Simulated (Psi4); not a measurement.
**C2H4Si (ethynylsilane), step by step**

We compute a geometry optimisation (singlet C2H4Si, B3LYP-D4/cc-pVTZ), then the energy (doublet C2H4Si+, UB3LYP-D4/cc-pVTZ), then a geometry optimisation (doublet C2H4Si+, UB3LYP-D4/cc-pVTZ) of C2H4Si. 

Program for the calculation: Psi4 1.11.

### Step 1. The molecule

C2H4Si has 7 atoms, charge 0, and is taken as a singlet. As SMILES, `C#C[SiH3]`. Geometry: relaxed at PBE0-D4/def2-TZVP. The run starts from this shape.

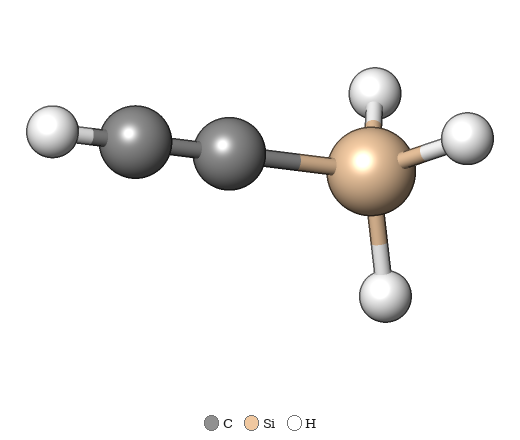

Viewed from a chosen angle; carbon grey, silicon light orange, hydrogen white.

### Step 2. A geometry optimisation at B3LYP-D4/cc-pVTZ (density fitting) (run 1)

The input, input.dat:

```
memory 1600 mb

molecule mol {
  0 1
  C     -0.580700    -1.871400     0.172200
  C     -0.218500    -0.726500     0.062400
  Si     0.329800     1.004300    -0.103800
  H     -0.901000    -2.883500     0.269300
  H     -0.094500     1.528300    -1.425000
  H     -0.281700     1.818100     0.974900
  H      1.807900     1.062900     0.004400
  symmetry c1
}

set {
  basis cc-pVTZ
}

e_tot, wfn = optimize("b3lyp-d4", return_wfn=True)
```

Launch:

```
psi4 input.dat output.dat -n 1
```

output.dat:

```text
Psi4 1.11 release

gradient() will perform analytic gradient computation.

   => Loading Basis Set <=

    Name: CC-PVTZ
    Role: ORBITAL
    Keyword: BASIS

   => B3LYP-D4(BJ,EEQ)ATM: Empirical Dispersion <=

        a1 =       0.408680
        a2 =       4.538071
       alp =      16.000000
        s6 =       1.000000
        s8 =       2.029294
        s9 =       1.000000
        ga =       3.000000
        gc =       2.000000
        wf =       6.000000

         ---------------------------------------------------------
                                   SCF
                              RKS Reference
                        1 Threads,   1525 MiB Core
         ---------------------------------------------------------

  ==> Geometry <==

    Molecular point group: c1
    Full point group: C1

    Geometry (in Angstrom), charge = 0, multiplicity = 1:

       Center              X                  Y                   Z               Mass
    ------------   -----------------  -----------------  -----------------  -----------------
         C           -0.583757463625    -1.843907016579     0.176959752734    12.000000000000
         C           -0.221557463625    -0.699007016579     0.067159752734    12.000000000000
         SI           0.326742536375     1.031792983421    -0.099040247266    27.976926534650
         H           -0.904057463625    -2.856007016579     0.274059752734     1.007825032230
         H           -0.097557463625     1.555792983421    -1.420240247266     1.007825032230
         H           -0.284757463625     1.845592983421     0.979659752734     1.007825032230
         H            1.804842536375     1.090392983421     0.009159752734     1.007825032230

  Running in c1 symmetry.

  Rotational constants: A =      2.84532  B =      0.16144  C =      0.16144 [cm^-1]
  Rotational constants: A =  85300.42220  B =   4839.89335  C =   4839.88315 [MHz]
  Nuclear repulsion =   83.047890735857266

  Charge       = 0
  Multiplicity = 1
  Electrons    = 30
  Nalpha       = 15
  Nbeta        = 15

  ==> Algorithm <==

  SCF Algorithm Type is DF.
  DIIS enabled.
  MOM disabled.
  Fractional occupation disabled.
  Guess Type is SAD.
  Energy threshold   = 1.00e-08
  Density threshold  = 1.00e-08
  Integral threshold = 1.00e-12

  ==> Primary Basis <==

  Basis Set: CC-PVTZ
    Blend: CC-PVTZ
    Number of shells: 56
    Number of basis functions: 150
    Number of Cartesian functions: 169
    Spherical Harmonics?: true
    Max angular momentum: 3

  ==> DFT Potential <==

   => LibXC <=

    Version 7.1.2

   => Composite Functional: B3LYP-D4BJEEQATM <=

    B3LYP-d4bjeeqatm Hyb-GGA Exchange-Correlation Functional

    Deriv               =              1
    GGA                 =           TRUE
    Meta                =          FALSE

    Exchange Hybrid     =           TRUE
    MP2 Hybrid          =          FALSE

   => Exchange Functionals <=

    0.0800   Slater exchange
    0.7200         Becke 88

   => Exact (HF) Exchange <=

    0.2000               HF

   => Correlation Functionals <=

    0.1900   Vosko, Wilk & Nusair (VWN5_RPA)
    0.8100   Lee, Yang & Parr

   => LibXC Density Thresholds  <==

    XC_HYB_GGA_XC_B3LYP:  1.00E-15

   => Molecular Quadrature <=

    Radial Scheme          =       TREUTLER
    Pruning Scheme         =           NONE
    Nuclear Scheme         =       TREUTLER

    Blocking Scheme        =         OCTREE
    BS radius alpha        =              1
    Pruning alpha          =              1
    Radial Points          =             75
    Spherical Points       =            302
    Total Points           =         152129
    Total Blocks           =           1197
    Max Points             =            256
    Max Functions          =            150
    Weights Tolerance      =       1.00E-15

   => Loading Basis Set <=

    Name: (CC-PVTZ AUX)
    Role: JKFIT
    Keyword: DF_BASIS_SCF

  ==> Integral Setup <==

  DFHelper Memory: AOs need 0.071 GiB; user supplied 0.588 GiB.
  SCF_SUBTYPE=INCORE selected. In-core MEM_DF algorithm will be used.
  Using in-core AOs.

  ==> MemDFJK: Density-Fitted J/K Matrices <==

    J tasked:                   Yes
    K tasked:                   Yes
    wK tasked:                   No
    Memory [MiB]:               602
    Algorithm:                 Core
    Schwarz Cutoff:           1E-12
    Mask sparsity (%):       2.7022
    Fitting Condition:        1E-10

   => Auxiliary Basis Set <=

  Basis Set: (CC-PVTZ AUX)
    Blend: CC-PVTZ-JKFIT
    Number of shells: 127
    Number of basis functions: 399
    Number of Cartesian functions: 477
    Spherical Harmonics?: true
    Max angular momentum: 4

  Cached 100.0% of DFT collocation blocks in 0.530 [GiB].

  Minimum eigenvalue in the overlap matrix is 9.2602088764E-05.
  Reciprocal condition number of the overlap matrix is 1.6722513575E-05.
    Using symmetric orthogonalization.

  ==> Pre-Iterations <==

  SCF Guess: Superposition of Atomic Densities via on-the-fly atomic UHF (no occupation information).

   -------------------------
    Irrep   Nso     Nmo
   -------------------------
     A        150     150
   -------------------------
    Total     150     150
   -------------------------

  ==> Iterations <==

                           Total Energy        Delta E     RMS |[F,P]|

[... 1 line left out ...]
   @DF-RKS iter   1:  -367.87221013638839   -4.54709e-01   4.56041e-03 DIIS/ADIIS
[... 1 line left out ...]
   @DF-RKS iter   3:  -368.09879336974387   -3.19506e-01   1.03351e-03 DIIS/ADIIS
[... 1 line left out ...]
   @DF-RKS iter   5:  -368.11066074104826   -6.53156e-03   1.42379e-04 DIIS/ADIIS
[... 1 line left out ...]
   @DF-RKS iter   7:  -368.11090411923436   -1.98737e-06   1.33320e-06 DIIS
[... 1 line left out ...]
   @DF-RKS iter   9:  -368.11090414987268   -9.48091e-10   2.61334e-08 DIIS
[... 1 line left out ...]
  Energy and wave function converged.
[... 31 lines left out ...]
  @DF-RKS Final Energy:  -368.11090414988195
[... 4 lines left out ...]
    One-Electron Energy =                -670.4114583755709873
[... 1 line left out ...]
    DFT Exchange-Correlation Energy =     -26.7967127816020501
[... 1 line left out ...]
    VV10 Nonlocal Energy =                  0.0000000000000000
[... 15 lines left out ...]
 Dipole X            :         -0.5394953            0.4931733           -0.0463220
[... 1 line left out ...]
 Dipole Z            :          0.1638297           -0.1496803            0.0141494
[... 162 lines left out ...]
	                                 ==> Convergence Check <==
[... 6 lines left out ...]
	   Step    Total Energy     Delta E     Max Force     RMS Force      Max Disp      RMS Disp   ~
[... 157 lines left out ...]
    Weights Tolerance      =       1.00E-15
[... 64 lines left out ...]
   @DF-RKS iter   0:  -368.10951562070653   -3.68110e+02   1.04091e-04
[... 1 line left out ...]
   @DF-RKS iter   2:  -368.11091474777749    2.12213e-05   4.73326e-05 DIIS
[... 1 line left out ...]
   @DF-RKS iter   4:  -368.11094056924600   -8.47598e-08   7.86334e-07 DIIS
[... 1 line left out ...]
   @DF-RKS iter   6:  -368.11094057687291   -9.24274e-11   1.51346e-08 DIIS
[... 1 line left out ...]
  Energy and wave function converged.
[... 31 lines left out ...]
  @DF-RKS Final Energy:  -368.11094057687552
[... 4 lines left out ...]
    One-Electron Energy =                -670.2530614741101544
[... 1 line left out ...]
    DFT Exchange-Correlation Energy =     -26.7981484185638621
[... 1 line left out ...]
    VV10 Nonlocal Energy =                  0.0000000000000000
[... 15 lines left out ...]
 Dipole X            :         -0.5408362            0.4971086           -0.0437276
[... 1 line left out ...]
 Dipole Z            :          0.1640504           -0.1507782            0.0132722
[... 17 lines left out ...]
       Center              X                  Y                   Z               Mass
    ------------   -----------------  -----------------  -----------------  -----------------
         C           -0.584671025396    -1.846792820103     0.177248957853    12.000000000000
         C           -0.222742219091    -0.702885776361     0.067533291590    12.000000000000
         SI           0.327491966098     1.034213444765    -0.099282529397    27.976926534650
         H           -0.903909282697    -2.855441111212     0.274013148729     1.007825032230
         H           -0.094993822355     1.559876964499    -1.417886581098     1.007825032230
         H           -0.281794884669     1.849154506946     0.976903641719     1.007825032230
         H            1.803348490342     1.095534774659     0.008443303333     1.007825032230

  Nuclear repulsion =   82.970137195631139

  ==> Basis Set <==

  Basis Set: CC-PVTZ
    Blend: CC-PVTZ
    Number of shells: 56
    Number of basis functions: 150
    Number of Cartesian functions: 169
    Spherical Harmonics?: true
    Max angular momentum: 3

  ==> DFJKGrad: Density-Fitted SCF Gradients <==

    Gradient:                    1
    J tasked:                  Yes
    K tasked:                  Yes
    wK tasked:                  No
    Integrals threads:           1
    Memory [MiB]:             1144
    Schwarz Cutoff:          1E-12
    Fitting Condition:       1E-10

   => Auxiliary Basis Set <=

  Basis Set: (CC-PVTZ AUX)
    Blend: CC-PVTZ-JKFIT
    Number of shells: 127
    Number of basis functions: 399
    Number of Cartesian functions: 477
    Spherical Harmonics?: true
    Max angular momentum: 4

  ==> DFT Potential <==

   => LibXC <=

    Version 7.1.2

   => Composite Functional: B3LYP-D4BJEEQATM <=

    B3LYP-d4bjeeqatm Hyb-GGA Exchange-Correlation Functional

    Deriv               =              1
    GGA                 =           TRUE
    Meta                =          FALSE

    Exchange Hybrid     =           TRUE
    MP2 Hybrid          =          FALSE

   => Exchange Functionals <=

    0.0800   Slater exchange
    0.7200         Becke 88

   => Exact (HF) Exchange <=

    0.2000               HF

   => Correlation Functionals <=

    0.1900   Vosko, Wilk & Nusair (VWN5_RPA)
    0.8100   Lee, Yang & Parr

   => LibXC Density Thresholds  <==

    XC_HYB_GGA_XC_B3LYP:  1.00E-15

   => Molecular Quadrature <=

    Radial Scheme          =       TREUTLER
    Pruning Scheme         =           NONE
    Nuclear Scheme         =       TREUTLER

    Blocking Scheme        =         OCTREE
    BS radius alpha        =              1
    Pruning alpha          =              1
    Radial Points          =             75
    Spherical Points       =            302
    Total Points           =         152131
    Total Blocks           =           1199
    Max Points             =            256
    Max Functions          =            150
    Weights Tolerance      =       1.00E-15

  -Total Gradient:
     Atom            X                  Y                   Z
    ------   -----------------  -----------------  -----------------
       1       -0.000053283639    -0.000193338060     0.000016534963
       2        0.000057208103     0.000214639061    -0.000019648495
       3       -0.000081024738    -0.000279634326     0.000028345836
       4        0.000048298977     0.000155341420    -0.000014851180
       5        0.000022552485     0.000033219936     0.000017605798
       6        0.000027197828     0.000031892688    -0.000021096586
       7       -0.000013848874     0.000041455034    -0.000007347158

	total time  =          4 seconds =       0.07 minutes

    			-----------------------------------------

    			 OPTKING 3.0: for geometry optimizations

    			        with contributions from

    			-----------------------------------------

	                            ===> Fragment 1 <==

	 Z (Atomic Numbers)          Masses                          Geom
	       6.000000            12.000000         -1.10486811 -3.48993264  0.33495199
	       6.000000            12.000000         -0.42092179 -1.32826161  0.12761943
	      14.000000            27.976927          0.61887012  1.95438017 -0.18761679
	       1.000000             1.007825         -1.70814099 -5.39600167  0.51780981
	       1.000000             1.007825         -0.17951231  2.94774025 -2.67941732
	       1.000000             1.007825         -0.53251516  3.49439558  1.84608033
	       1.000000             1.007825          3.40783476  2.07026069  0.01595553

	 - Coordinate -           - BOHR/RAD -       - ANG/DEG -
	 R(1,2)           =         2.276750           1.204804
	 R(1,4)           =         2.007604           1.062378
	 R(2,3)           =         3.457785           1.829781
[... 12 lines of this table left out ...]
	 B(6,3,7)         =         1.911667         109.530465

	        --- Internal Coordinate Step in ANG or DEG, aJ/ANG or AJ/DEG ---
	-------------------------------------------------------------------------------
	           Coordinate      Previous         Force          Change          New
	           ----------      --------        ------          ------        ------
	               R(1,2)       1.20480       -0.00032       -0.00003       1.20478
	               R(1,4)       1.06238        0.00134        0.00021       1.06259
	               R(2,3)       1.82978        0.00150        0.00043       1.83021
[... 12 lines of this table left out ...]
	             B(6,3,7)     109.53047        0.00000        0.02129     109.55175
	-------------------------------------------------------------------------------

	                                 ==> Convergence Check <==

	Measures of convergence in internal coordinates in au.

	Criteria marked as inactive (o), active & met (*), and active & unmet ( ).

	----------------------------------------------------------------------------------------------
	   Step    Total Energy     Delta E     Max Force     RMS Force      Max Disp      RMS Disp
	----------------------------------------------------------------------------------------------
	  Convergence Criteria     1.00e-06 *    3.00e-04 *             o    1.20e-03 *             o
	----------------------------------------------------------------------------------------------
	     2    -368.11094058   -3.64e-05      1.83e-04 *    7.23e-05 o    8.14e-04 *    3.22e-04 o  ~
	----------------------------------------------------------------------------------------------

Next Geometry in Ang
	Fragment 1 (Ang)

	    C  -0.5846685447  -1.8467719537   0.1772535762
	    C  -0.2226970135  -0.7029071328   0.0675189639
	   Si   0.3276335471   1.0346115273  -0.0993382696
	    H  -0.9040102895  -2.8556068636   0.2740557726
	    H  -0.0951089198   1.5598327379  -1.4180583986
	    H  -0.2819559809   1.8490641883   0.9770675953
	    H   1.8035364236   1.0954374797   0.0084739930

    Final optimized geometry and variables:
    Molecular point group: c1
    Full point group: C1

    Geometry (in Angstrom), charge = 0, multiplicity = 1:

    C           -0.584671025396    -1.846792820103     0.177248957853
    C           -0.222742219091    -0.702885776361     0.067533291590
    SI           0.327491966098     1.034213444765    -0.099282529397
    H           -0.903909282697    -2.855441111212     0.274013148729
    H           -0.094993822355     1.559876964499    -1.417886581098
    H           -0.281794884669     1.849154506946     0.976903641719
    H            1.803348490342     1.095534774659     0.008443303333

    Psi4 run time: 0:00:28.29
```

The script printed:

```text
Interior angle of 180.0 for bend B([3, 0, 2]) can't work in good torsion
Interior angle of 180.0 for bend B([3, 0, 2]) can't work in good torsion
Interior angle of 180.0 for bend B([3, 0, 2]) can't work in good torsion
Optimizer: Optimization complete!
```

Wall time 30 s (1 thread of Intel Xeon Platinum 8259CL at 2.50GHz (Skylake/Cascade Lake), shared host); peak memory 0.94 GiB.

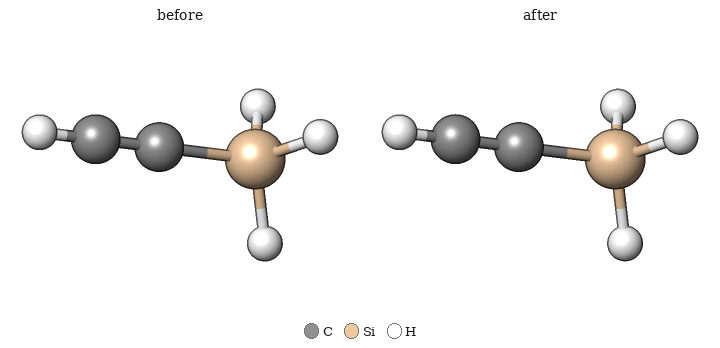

Before and after, at one scale.

After the run. Bond lengths: C1–C2 1.205 Å, C2–Si3 1.830 Å, C1–H4 1.062 Å, Si3–H5 1.481 Å, Si3–H6 1.481 Å, Si3–H7 1.481 Å. Angles: C1–C2–Si3 180.0°, C2–C1–H4 180.0°, C2–Si3–H5 109.4°, C2–Si3–H6 109.4°, C2–Si3–H7 109.4°, H5–Si3–H6 109.5°, H5–Si3–H7 109.5°, H6–Si3–H7 109.5°.

### Step 3. The doublet cation: the energy at UB3LYP-D4/cc-pVTZ (density fitting) (run 2)

The input, c2h4si.xyz:

```xyz
7
C2H4Si
C     -0.581614    -1.874286     0.172489
C     -0.219685    -0.730379     0.062774
Si     0.330549     1.006720    -0.104042
H     -0.900852    -2.882934     0.269253
H     -0.091936     1.532384    -1.422646
H     -0.278737     1.821662     0.972144
H      1.806406     1.068042     0.003684
```

The input, c2h4si.py:

```python
import psi4

psi4.set_memory('1600 MB')
psi4.set_num_threads(1)
psi4.core.set_output_file('output.dat', False)

with open('c2h4si.xyz') as f:
    atoms = ''.join(f.readlines()[2:])
geom = psi4.geometry('1 2\n' + atoms + '')

psi4.set_options({
    'basis': 'cc-pVTZ',
    'reference': 'uks',
})

E = psi4.energy('B3LYP-D4')
print(f'B3LYP-D4 energy: {E:.10f} Eh')
```

Launch:

```
python c2h4si.py
```

output.dat, shortened:

```text
[...]
  Running in c1 symmetry.
[...]
  Nuclear repulsion =   82.970141699199786
[...]
  Multiplicity = 2
[...]
  Nalpha       = 15
  Nbeta        = 14
[...]
    Number of basis functions: 150
[...]
   @DF-UKS iter   1:  -367.47323383410196   -5.91248e-02   4.29005e-03 DIIS/ADIIS
[...]
   @DF-UKS iter  11:  -367.71995783560681   -6.00659e-08   4.54630e-07 DIIS
[...]
   @S^2 Observed:                7.551437470E-01
[...]
    Orbital Energies [Eh]
    ---------------------
    Alpha Occupied:
       1A    -66.370078     2A    -10.499891     3A    -10.481387
       4A     -5.516388     5A     -3.876047     6A     -3.874788
       7A     -3.872808     8A     -1.072153     9A     -0.839916
      10A     -0.789206    11A     -0.656226    12A     -0.626310
      13A     -0.600315    14A     -0.576294    15A     -0.551484
    Alpha Virtual:
      16A     -0.275690    17A     -0.256338    18A     -0.169190
      19A     -0.132757    20A     -0.125382    21A     -0.123785
      22A     -0.110160    23A     -0.056022    24A      0.005045
      25A      0.013073    26A      0.018002    27A      0.026656
[...]
  @DF-UKS Final Energy:  -367.71995783560681
   => Energetics <=
    Nuclear Repulsion Energy =             82.9701416991997860
    One-Electron Energy =                -662.6872469910766767
    Two-Electron Energy =                 238.5529087771617753
    DFT Exchange-Correlation Energy =     -26.5506445591720350
    Empirical Dispersion Energy =          -0.0051167617196573
    VV10 Nonlocal Energy =                  0.0000000000000000
    Total Energy =                       -367.7199578356068628
[...]
 Multipole Moments:
 ------------------------------------------------------------------------------------
     Multipole            Electronic (a.u.)      Nuclear  (a.u.)        Total (a.u.)
 ------------------------------------------------------------------------------------
 L = 1.  Multiply by 2.5417464519 to convert [e a0] to [Debye]
 Dipole X            :         -0.8938865            0.4971105           -0.3967760
 Dipole Y            :         -2.3867457            1.5685535           -0.8181921
 Dipole Z            :          0.2561018           -0.1507785            0.1053233
 Magnitude           :                                                    0.9154029
[...]
```

Standard output:

```text
B3LYP-D4 energy: -367.7199578356 Eh
```

Run time: 21 s. Hardware: 1 thread of Intel Xeon Platinum 8259CL at 2.50GHz (Skylake/Cascade Lake), shared host; peak memory 0.92 GiB.

(Continued in part 2 of 2.)
